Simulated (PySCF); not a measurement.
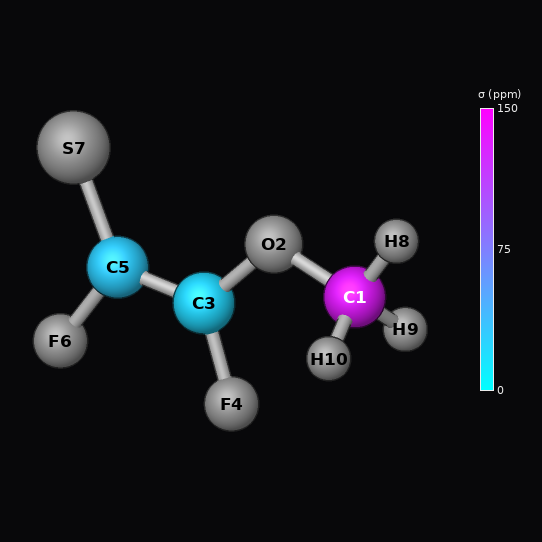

Atoms are coloured by their isotropic NMR shieldings (C only, the others grey). Charge −1, singlet. Geometry: an image of a reaction path computed with GFN2-xTB, not a minimum. Properties computed with GIAO PBE0/pcSseg-1 NMR shielding, non-relativistic, gas phase (PySCF 2.14.0).

Give the isotropic NMR shieldings of the C atoms atom by atom.

```
atom  σ (ppm)
  C1    133.2
  C3     22.5
  C5     28.5
```

Run time: the PBE0/pcSseg-1 NMR shielding run behind this (10 atoms in its input) took 18 s on one thread (processor not recorded).
